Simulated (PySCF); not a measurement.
# MgTe under other conditions

One physical setting of the base script is moved in each run, with the edits that it forces.

Method: method and basis as typed in the scripts; program: PySCF 2.14.0.

4 further runs of the same task are left out: 1 for a known fault of the program, 3 that didn't finish.

### Step 1. Where the work starts

MgTe: 2 atoms, charge 0, spin multiplicity 1.

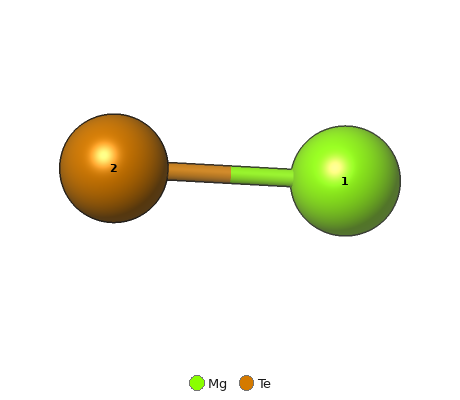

Start geometry, drawn with magnesium green, tellurium orange; atoms are numbered from 1 in the order of the file.

### Step 2. Base script

input.py reads:

```python
from pyscf import gto, scf

mol = gto.M(
    atom='Mg 0 0 0; Te 0 0 2.488',
    basis='sbkjc',
    ecp={'Mg': 'sbkjc', 'Te': 'sbkjc'},
    charge=0,
    spin=0,
    verbose=3,
)
mf = scf.RHF(mol)
mf.kernel()
mf.stability(internal=True, external=True)
mf.dip_moment()
print('orbital energies (hartree):', mf.mo_energy[..., max(0, mol.nelec[1]-3):mol.nelec[0]+3].round(4))
```

Started as:

```console
> python input.py
```

Its log is not repeated here.

Base result: E(SCF) = -8.630026 Eh, μ = 8.27 D, internal stable; real -> complex stable; RHF/RKS -> UHF/UKS unstable.

The bond length is a typed value, not an optimised one.

### Step 3. Electric field -0.01 a.u.

Variant 1 changes electric field: none → -0.01 a.u.

Edit input.py of step 2 so:

```diff
@@ -11,2 +11,7 @@
 mf = scf.RHF(mol)
+field = -0.01  # electric field along z, atomic units
+h = mf.get_hcore() + field*mol.intor('int1e_r')[2]
+mf.get_hcore = lambda *args: h
+e_nuc = mol.energy_nuc() - field*mol.atom_charges() @ mol.atom_coords()[:, 2]
+mf.energy_nuc = lambda *args: e_nuc
 mf.kernel()
```

Started as:

```console
> python input.py
```

The log of the run:

```text
converged SCF energy = -8.66935012226948
<class 'pyscf.scf.hf.RHF'> wavefunction is stable in the internal stability analysis
<class 'pyscf.scf.hf.RHF'> wavefunction is stable in the real -> complex stability analysis
<class 'pyscf.scf.hf.RHF'> wavefunction is stable in the RHF/RKS -> UHF/UKS stability analysis
Dipole moment(X, Y, Z, Debye):  0.00000,  0.00000, -11.62618
orbital energies (hartree): [-0.3562 -0.2942 -0.2942 -0.0664  0.0215  0.0215]
```

Run time: 0.85 s. Hardware: 1 thread, shared host.

Result: E(SCF) = -8.669350 Eh (-1.0701 eV from the base), μ = 11.63 D, internal stable; real -> complex stable; RHF/RKS -> UHF/UKS stable.

### Step 4. Lengths in bohr

Variant 2 changes length unit: angstrom → bohr; bond length: 2.488 Å → 2.488 bohr.

Edit input.py of step 2 so:

```diff
@@ -8,2 +8,3 @@
     spin=0,
+    unit='bohr',
     verbose=3,
```

Started as:

```console
> python input.py
```

The log of the run:

```text
converged SCF energy = -7.58377437263338
<class 'pyscf.scf.hf.RHF'> wavefunction is stable in the internal stability analysis
<class 'pyscf.scf.hf.RHF'> wavefunction is stable in the real -> complex stability analysis
<class 'pyscf.scf.hf.RHF'> wavefunction is stable in the RHF/RKS -> UHF/UKS stability analysis
Dipole moment(X, Y, Z, Debye):  0.00000,  0.00000, -2.47561
orbital energies (hartree): [-0.3758 -0.3758 -0.303   0.0168  0.0603  0.0603]
```

Run time: 0.87 s. Hardware: 1 thread, shared host.

The length unit (bohr) was meant as a poor choice, so the numbers below may not describe MgTe as the base run means it. Outcome: E(SCF) = -7.583774 Eh, μ = 2.48 D, internal stable; real -> complex stable; RHF/RKS -> UHF/UKS stable.

### Step 5. Electric field 0.001 a.u.

Variant 3 changes electric field: none → 0.001 a.u.

Edit input.py of step 2 so:

```diff
@@ -11,2 +11,7 @@
 mf = scf.RHF(mol)
+field = 0.001  # electric field along z, atomic units
+h = mf.get_hcore() + field*mol.intor('int1e_r')[2]
+mf.get_hcore = lambda *args: h
+e_nuc = mol.energy_nuc() - field*mol.atom_charges() @ mol.atom_coords()[:, 2]
+mf.energy_nuc = lambda *args: e_nuc
 mf.kernel()
```

Started as:

```console
> python input.py
```

The log of the run:

```text
converged SCF energy = -8.62684511467731
<class 'pyscf.scf.hf.RHF'> wavefunction is stable in the internal stability analysis
<class 'pyscf.scf.hf.RHF'> wavefunction is stable in the real -> complex stability analysis
<class 'pyscf.scf.hf.RHF'> wavefunction has an RHF/RKS -> UHF/UKS instability
Dipole moment(X, Y, Z, Debye):  0.00000, -0.00000, -7.89890
orbital energies (hartree): [-0.3263 -0.2679 -0.2679 -0.0598  0.0269  0.0269]
```

It took 0.84 s on 1 thread, shared host.

Outcome: E(SCF) = -8.626845 Eh (+0.0865 eV from the base), μ = 7.90 D, internal stable; real -> complex stable; RHF/RKS -> UHF/UKS unstable.

### Step 6. Bond 3.732 Å

Variant 4 changes bond length: 2.488 Å → 3.732 Å.

Edit input.py of step 2 so:

```diff
@@ -3,3 +3,3 @@
 mol = gto.M(
-    atom='Mg 0 0 0; Te 0 0 2.488',
+    atom='Mg 0 0 0; Te 0 0 3.732',
     basis='sbkjc',
```

Started as:

```console
> python input.py
```

The log of the run:

```text
converged SCF energy = -8.59459456139366
<class 'pyscf.scf.hf.RHF'> wavefunction is stable in the internal stability analysis
<class 'pyscf.scf.hf.RHF'> wavefunction has an real -> complex instability
<class 'pyscf.scf.hf.RHF'> wavefunction has an RHF/RKS -> UHF/UKS instability
Dipole moment(X, Y, Z, Debye):  0.00000, -0.00000, -4.60400
orbital energies (hartree): [-0.2923 -0.2923 -0.2873 -0.0638  0.0203  0.0203]
```

It took 0.87 s on 1 thread, shared host.

Outcome: E(SCF) = -8.594595 Eh (+0.9641 eV from the base), μ = 4.60 D, internal stable; real -> complex unstable; RHF/RKS -> UHF/UKS unstable.

On a stretched bond a closed-shell solution can lie well above a spin-broken one, which wasn't sought.

### Step 7. Side by side

```
                          run  E(SCF) (hartree)  from base (eV)  SCF dipole (D)                                  after the SCF
                         base         -8.630026               0            8.27                   unstable: RHF/RKS -> UHF/UKS
    electric field -0.01 a.u.         -8.669350         -1.0701           11.63                                         stable
lengths in bohr (poor choice)         -7.583774  not comparable            2.48                                         stable
    electric field 0.001 a.u.         -8.626845         +0.0865            7.90                   unstable: RHF/RKS -> UHF/UKS
                 bond 3.732 Å         -8.594595         +0.9641            4.60  unstable: real -> complex, RHF/RKS -> UHF/UKS
```

What this shows: Of the runs whose energies can be compared, “electric field -0.01 a.u.” moves the SCF energy most (-1.070 eV). Rows marked «poor choice» come from settings spoiled on purpose.
